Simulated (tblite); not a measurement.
Geometry relaxation of C6H11FO2Si (part 4 of 4)

Continued. System: C6H11FO2Si. Method: GFN2-xTB geometry optimisation, gas phase (tblite 0.8.0). It belongs to a series of runs on one base structure; here: H on C replaced by COCH3.

Geometry of the input (Å):
```
C  3.3691  -0.5683  -0.0139
C  1.9067  -0.5109  -0.4293
O  1.5365  -1.0054  -1.4766
C  0.9778  0.2060  0.4974
C  -0.3644  0.0481  0.5310
C  -1.1602  -0.9129  -0.3519
C  -1.6388  -0.2701  -1.6521
F  -2.5611  0.6893  -1.3497
Si -1.4048  1.0725  1.7025
O  -2.2853  2.1978  0.8543
H  3.4646  -0.4549  1.0678
H  3.7747  -1.5402  -0.2898
H  3.9020  0.2353  -0.5092
H  1.4797  0.8875  1.1822
H  -2.0255  -1.2873  0.2059
H  -0.5600  -1.7995  -0.5677
H  -2.1240  -1.0136  -2.2834
H  -0.8312  0.1962  -2.2097
H  -2.3402  0.1863  2.4332
H  -0.5139  1.7664  2.6702
H  -2.6105  1.8945  -0.0114
```

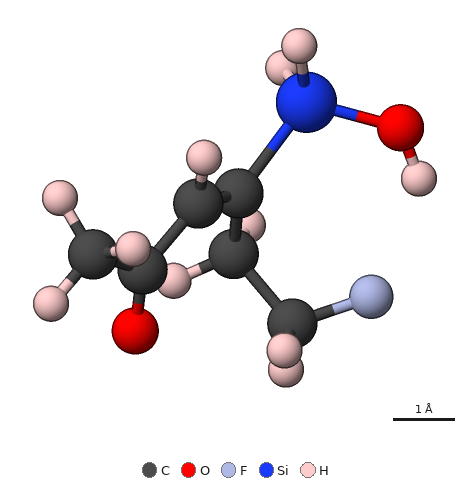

Figure 1. The geometry at step 81 of the log (ball-and-stick view, seen at a tilt).

Trajectory as extended XYZ, continued
```
21
Properties=species:S:1:pos:R:3:forces:R:3 step=72 energy=-899.91382
C     3.2819   -0.5074   -0.0614    0.0110  -0.0020   0.0030
C     1.8175   -0.6526   -0.4059    0.0060   0.0090  -0.0180
O     1.4435   -1.3782   -1.3065   -0.0270   0.0160   0.0010
C     0.9265    0.1446    0.4482    0.0070  -0.0100  -0.0030
C    -0.4067    0.0303    0.5429    0.0100  -0.0130  -0.0020
C    -1.1835   -0.9276   -0.3137    0.0020  -0.0040   0.0000
C    -1.4921   -0.3249   -1.6804    0.0040   0.0020   0.0090
F    -2.3579    0.7466   -1.5536    0.0110   0.0060   0.0000
Si   -1.4014    1.1024    1.7630   -0.0040   0.0080  -0.0100
O    -2.2658    2.2241    0.9847   -0.0020   0.0040  -0.0060
H     3.4397   -0.7419    0.9893    0.0060  -0.0050  -0.0010
H     3.8777   -1.1725   -0.6814    0.0010   0.0050   0.0090
H     3.5960    0.5214   -0.2290   -0.0140  -0.0030  -0.0030
H     1.4319    0.8497    1.0946   -0.0040  -0.0070  -0.0020
H    -2.1243   -1.1930    0.1739    0.0000   0.0040  -0.0060
H    -0.6018   -1.8328   -0.4962   -0.0060  -0.0050  -0.0130
H    -1.9950   -1.0458   -2.3311    0.0160  -0.0100   0.0180
H    -0.5880    0.0525   -2.1634   -0.0030  -0.0010   0.0090
H    -2.2655    0.1760    2.5015   -0.0040   0.0080   0.0040
H    -0.5029    1.8767    2.6066   -0.0060   0.0010   0.0040
H    -2.6389    2.0694    0.1175   -0.0030  -0.0030   0.0070
21
Properties=species:S:1:pos:R:3:forces:R:3 step=74 energy=-899.91406
C     3.2816   -0.5054   -0.0634   -0.0060  -0.0090  -0.0010
C     1.8163   -0.6539   -0.4042   -0.0010   0.0120  -0.0140
O     1.4399   -1.3792   -1.3039   -0.0100   0.0060  -0.0090
C     0.9256    0.1414    0.4515    0.0090  -0.0050  -0.0010
C    -0.4077    0.0282    0.5456    0.0090  -0.0220  -0.0160
C    -1.1840   -0.9285   -0.3127   -0.0110  -0.0020  -0.0090
C    -1.4899   -0.3251   -1.6801    0.0180  -0.0080   0.0050
F    -2.3504    0.7511   -1.5553    0.0160  -0.0130  -0.0030
Si   -1.4019    1.1033    1.7632   -0.0040   0.0090  -0.0010
O    -2.2656    2.2237    0.9821   -0.0030   0.0020  -0.0010
H     3.4436   -0.7508    0.9842    0.0050   0.0020  -0.0020
H     3.8782   -1.1615   -0.6916    0.0050   0.0000   0.0030
H     3.5894    0.5265   -0.2221   -0.0080   0.0000   0.0020
H     1.4305    0.8461    1.0979    0.0050   0.0020   0.0100
H    -2.1270   -1.1908    0.1717   -0.0010  -0.0060   0.0060
H    -0.6041   -1.8355   -0.4955   -0.0170   0.0130  -0.0040
H    -1.9937   -1.0459   -2.3305    0.0050   0.0030   0.0240
H    -0.5835    0.0462   -2.1628    0.0030   0.0110   0.0050
H    -2.2654    0.1793    2.5061   -0.0020   0.0130  -0.0030
H    -0.5022    1.8795    2.6044   -0.0100  -0.0020   0.0010
H    -2.6385    2.0682    0.1149   -0.0020  -0.0040   0.0070
21
Properties=species:S:1:pos:R:3:forces:R:3 step=76 energy=-899.91428
C     3.2807   -0.5035   -0.0657   -0.0080  -0.0060  -0.0080
C     1.8150   -0.6543   -0.4042   -0.0070  -0.0050   0.0030
O     1.4358   -1.3801   -1.3023    0.0110   0.0040  -0.0190
C     0.9249    0.1381    0.4541    0.0010   0.0080   0.0030
C    -0.4084    0.0247    0.5476   -0.0020  -0.0010   0.0040
C    -1.1856   -0.9298   -0.3120   -0.0060   0.0020   0.0050
C    -1.4862   -0.3258   -1.6793    0.0140  -0.0030  -0.0020
F    -2.3411    0.7550   -1.5572    0.0050  -0.0120  -0.0040
Si   -1.4020    1.1046    1.7632    0.0050  -0.0050  -0.0020
O    -2.2635    2.2241    0.9788   -0.0020  -0.0010   0.0080
H     3.4472   -0.7599    0.9790   -0.0030   0.0080  -0.0120
H     3.8789   -1.1499   -0.7020    0.0070  -0.0050  -0.0010
H     3.5825    0.5317   -0.2145   -0.0030  -0.0030   0.0070
H     1.4290    0.8423    1.1014    0.0090   0.0030   0.0110
H    -2.1305   -1.1890    0.1702   -0.0040  -0.0100   0.0110
H    -0.6082   -1.8381   -0.4945   -0.0120   0.0040   0.0020
H    -1.9920   -1.0455   -2.3285   -0.0060   0.0010   0.0080
H    -0.5778    0.0406   -2.1611    0.0160   0.0130  -0.0010
H    -2.2655    0.1831    2.5100    0.0000   0.0160  -0.0090
H    -0.5028    1.8833    2.6028   -0.0100  -0.0050  -0.0020
H    -2.6392    2.0652    0.1137   -0.0040  -0.0030  -0.0020
21
Properties=species:S:1:pos:R:3:forces:R:3 step=79 energy=-899.91449
C     3.2794   -0.5038   -0.0671    0.0070   0.0000  -0.0020
C     1.8140   -0.6540   -0.4056    0.0030  -0.0040   0.0000
O     1.4350   -1.3782   -1.3051    0.0030   0.0070  -0.0110
C     0.9248    0.1383    0.4539   -0.0020  -0.0020   0.0020
C    -0.4083    0.0226    0.5488    0.0000   0.0100   0.0080
C    -1.1866   -0.9309   -0.3107    0.0050   0.0010   0.0080
C    -1.4829   -0.3259   -1.6782   -0.0010   0.0040   0.0000
F    -2.3370    0.7552   -1.5567   -0.0050   0.0030  -0.0040
Si   -1.4013    1.1045    1.7625   -0.0020   0.0020  -0.0020
O    -2.2600    2.2253    0.9769   -0.0070  -0.0030   0.0010
H     3.4468   -0.7607    0.9770   -0.0070   0.0000  -0.0010
H     3.8793   -1.1490   -0.7034   -0.0010  -0.0020  -0.0050
H     3.5809    0.5319   -0.2129   -0.0020  -0.0010  -0.0020
H     1.4291    0.8428    1.1014    0.0010  -0.0080   0.0000
H    -2.1321   -1.1901    0.1708    0.0010   0.0020   0.0030
H    -0.6112   -1.8398   -0.4941    0.0040  -0.0100   0.0060
H    -1.9902   -1.0447   -2.3270    0.0040  -0.0030  -0.0050
H    -0.5735    0.0410   -2.1584    0.0060  -0.0030   0.0030
H    -2.2671    0.1864    2.5091   -0.0090   0.0030  -0.0020
H    -0.5046    1.8839    2.6026    0.0020   0.0010   0.0030
H    -2.6435    2.0621    0.1158    0.0000   0.0030   0.0000
21
Properties=species:S:1:pos:R:3:forces:R:3 step=81 energy=-899.91456
C     3.2793   -0.5042   -0.0680    0.0040  -0.0020   0.0040
C     1.8137   -0.6539   -0.4056    0.0050   0.0050  -0.0060
O     1.4346   -1.3750   -1.3076   -0.0010   0.0040  -0.0070
C     0.9249    0.1374    0.4556    0.0030  -0.0090  -0.0010
C    -0.4082    0.0223    0.5503    0.0030  -0.0020  -0.0060
C    -1.1861   -0.9311   -0.3099    0.0010  -0.0010  -0.0040
C    -1.4822   -0.3259   -1.6779   -0.0010  -0.0020   0.0030
F    -2.3364    0.7554   -1.5571    0.0000  -0.0010  -0.0040
Si   -1.4015    1.1047    1.7620   -0.0070   0.0080   0.0080
O    -2.2607    2.2249    0.9764   -0.0070   0.0000  -0.0020
H     3.4471   -0.7608    0.9759   -0.0060  -0.0040   0.0060
H     3.8794   -1.1491   -0.7044   -0.0040   0.0020  -0.0050
H     3.5799    0.5318   -0.2128    0.0020   0.0030  -0.0080
H     1.4296    0.8412    1.1036    0.0020  -0.0070   0.0000
H    -2.1320   -1.1907    0.1710    0.0050   0.0040   0.0020
H    -0.6113   -1.8403   -0.4945    0.0020  -0.0010   0.0120
H    -1.9899   -1.0454   -2.3261    0.0080   0.0050  -0.0030
H    -0.5724    0.0405   -2.1582   -0.0040  -0.0050   0.0070
H    -2.2679    0.1884    2.5098   -0.0110  -0.0030   0.0000
H    -0.5054    1.8845    2.6023    0.0050   0.0030   0.0050
H    -2.6433    2.0623    0.1149    0.0000   0.0020  -0.0010
21
Properties=species:S:1:pos:R:3:forces:R:3 step=83 energy=-899.91467
C     3.2794   -0.5046   -0.0693   -0.0090  -0.0010   0.0040
C     1.8135   -0.6532   -0.4061    0.0000   0.0090  -0.0070
O     1.4339   -1.3680   -1.3129   -0.0020   0.0010  -0.0020
C     0.9251    0.1346    0.4592    0.0050  -0.0070  -0.0040
C    -0.4081    0.0214    0.5526    0.0010  -0.0110  -0.0120
C    -1.1855   -0.9314   -0.3088   -0.0060  -0.0010  -0.0090
C    -1.4812   -0.3261   -1.6771    0.0010  -0.0090   0.0040
F    -2.3347    0.7559   -1.5582    0.0050  -0.0040   0.0000
Si   -1.4025    1.1058    1.7622   -0.0050   0.0050   0.0120
O    -2.2621    2.2243    0.9746   -0.0040   0.0050   0.0010
H     3.4477   -0.7620    0.9741   -0.0010  -0.0090   0.0110
H     3.8786   -1.1482   -0.7077    0.0010   0.0000  -0.0050
H     3.5785    0.5316   -0.2130    0.0100   0.0100  -0.0100
H     1.4302    0.8363    1.1091    0.0050  -0.0050   0.0000
H    -2.1316   -1.1914    0.1715    0.0040   0.0050   0.0030
H    -0.6111   -1.8413   -0.4940   -0.0010   0.0110   0.0160
H    -1.9891   -1.0460   -2.3247    0.0090   0.0060  -0.0040
H    -0.5706    0.0385   -2.1574   -0.0060  -0.0020   0.0070
H    -2.2701    0.1919    2.5114   -0.0080  -0.0040  -0.0020
H    -0.5067    1.8869    2.6020    0.0030   0.0010   0.0010
H    -2.6425    2.0620    0.1122   -0.0020  -0.0010  -0.0050
21
Properties=species:S:1:pos:R:3:forces:R:3 step=86 energy=-899.91483
C     3.2793   -0.5058   -0.0697   -0.0060   0.0050  -0.0030
C     1.8139   -0.6509   -0.4095   -0.0060   0.0030  -0.0010
O     1.4348   -1.3598   -1.3211   -0.0060   0.0030   0.0020
C     0.9257    0.1333    0.4595   -0.0030   0.0030   0.0010
C    -0.4076    0.0208    0.5537   -0.0030   0.0020   0.0040
C    -1.1849   -0.9322   -0.3077   -0.0030   0.0020   0.0060
C    -1.4800   -0.3265   -1.6755    0.0010  -0.0040  -0.0010
F    -2.3349    0.7544   -1.5577    0.0020  -0.0010   0.0060
Si   -1.4035    1.1069    1.7629    0.0020  -0.0060  -0.0050
O    -2.2617    2.2253    0.9731    0.0010  -0.0010   0.0030
H     3.4445   -0.7600    0.9753    0.0030  -0.0060  -0.0030
H     3.8768   -1.1528   -0.7063    0.0050  -0.0020   0.0030
H     3.5816    0.5292   -0.2179    0.0080   0.0020  -0.0020
H     1.4315    0.8331    1.1107    0.0040  -0.0020  -0.0010
H    -2.1299   -1.1928    0.1738   -0.0090   0.0060   0.0010
H    -0.6104   -1.8420   -0.4907    0.0040   0.0060   0.0020
H    -1.9857   -1.0455   -2.3253    0.0030  -0.0080  -0.0070
H    -0.5691    0.0394   -2.1535    0.0030   0.0020   0.0000
H    -2.2755    0.1943    2.5094    0.0010  -0.0010  -0.0020
H    -0.5079    1.8881    2.6034   -0.0030  -0.0040  -0.0040
H    -2.6458    2.0605    0.1128    0.0020   0.0010  -0.0020
21
Properties=species:S:1:pos:R:3:forces:R:3 step=88 energy=-899.91488
C     3.2789   -0.5063   -0.0695    0.0060   0.0010  -0.0030
C     1.8136   -0.6499   -0.4110   -0.0010   0.0000   0.0010
O     1.4348   -1.3583   -1.3230   -0.0060   0.0030   0.0010
C     0.9257    0.1343    0.4580   -0.0040   0.0040   0.0010
C    -0.4074    0.0209    0.5535   -0.0020   0.0060   0.0040
C    -1.1847   -0.9325   -0.3072    0.0000   0.0010   0.0050
C    -1.4797   -0.3268   -1.6750    0.0020   0.0010  -0.0020
F    -2.3360    0.7530   -1.5561   -0.0010  -0.0040   0.0020
Si   -1.4036    1.1065    1.7626   -0.0020  -0.0020  -0.0030
O    -2.2610    2.2263    0.9738    0.0010  -0.0030  -0.0020
H     3.4425   -0.7581    0.9766    0.0000   0.0000  -0.0080
H     3.8766   -1.1566   -0.7028   -0.0010   0.0020   0.0030
H     3.5840    0.5277   -0.2210    0.0030  -0.0060   0.0020
H     1.4322    0.8344    1.1085    0.0010   0.0000   0.0010
H    -2.1296   -1.1932    0.1745   -0.0080   0.0050  -0.0010
H    -0.6093   -1.8417   -0.4897    0.0040  -0.0010   0.0000
H    -1.9834   -1.0458   -2.3265    0.0020  -0.0040   0.0000
H    -0.5690    0.0413   -2.1517    0.0030   0.0010   0.0000
H    -2.2770    0.1941    2.5074    0.0010  -0.0030   0.0000
H    -0.5082    1.8868    2.6039   -0.0010  -0.0030  -0.0020
H    -2.6483    2.0609    0.1148    0.0050   0.0020   0.0020
```

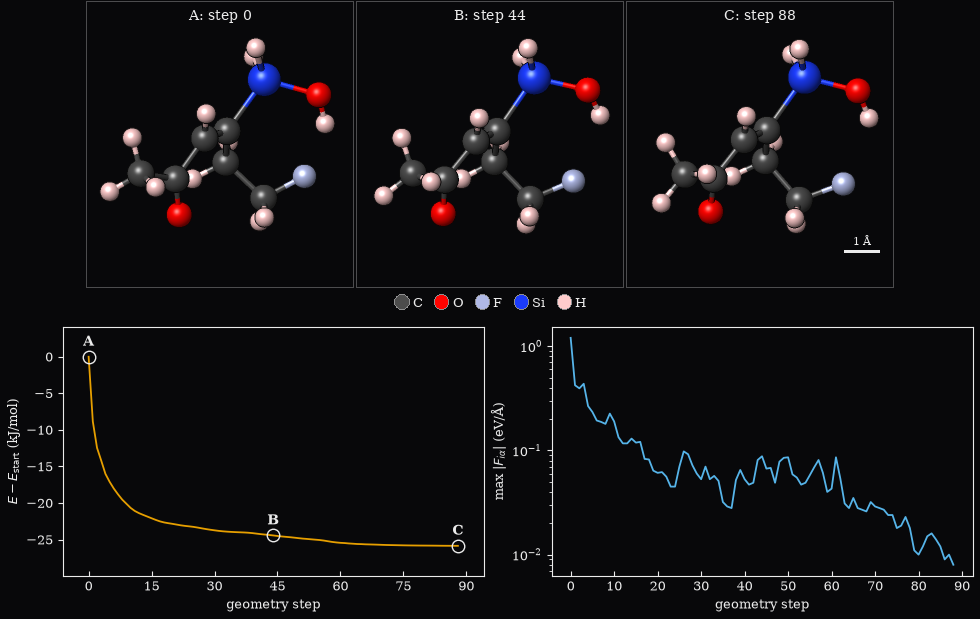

Figure 2. Frames of the relaxation (ball-and-stick view, seen at a tilt) above the curves, on which the letters mark them (steps are counted from 0).

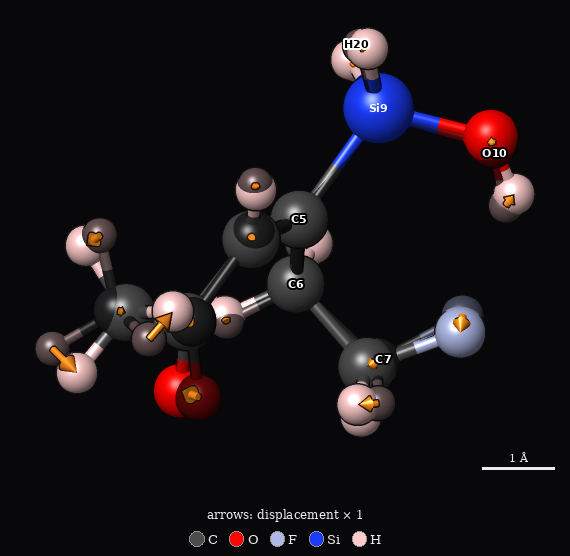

Figure 3. Start (faint) and end (solid) with the displacements as orange arrows, at true length (ball-and-stick view, seen at a tilt). The two geometries are laid on each other by the best rigid fit. Over 88 geometry steps the energy falls by 25.8 kJ/mol. The largest force component goes from 1.2 to 0.008 eV/Å. The atom that moves furthest after the best rigid fit is H12 (0.57 Å). Largest moves by element: H 0.57 Å, O 0.40 Å, F 0.31 Å, C 0.17 Å, Si 0.07 Å. Distances before and after: Si9–O10 1.662 → 1.616 Å, C5–Si9 1.872 → 1.906 Å, Si9–H20 1.487 → 1.455 Å, C5–C6 1.529 → 1.501 Å. Among the angles that change: Si9–O10–H21 114.8° → 122.2°, O10–Si9–H20 109.5° → 103.7°, H15–C6–H16 104.9° → 109.3°. (Atoms are counted from 1 in the order of the input.)

Key numbers

| quantity | value |
| --- | --- |
| outcome | converged |
| total energy | −899.9149 eV |
| hardware | 1 CPU thread, shared host |
| wall time | 0.77 s |
| peak memory | 0.18 GiB |

Hardware used: one thread of Arm Neoverse V1. The machine was shared with other jobs.
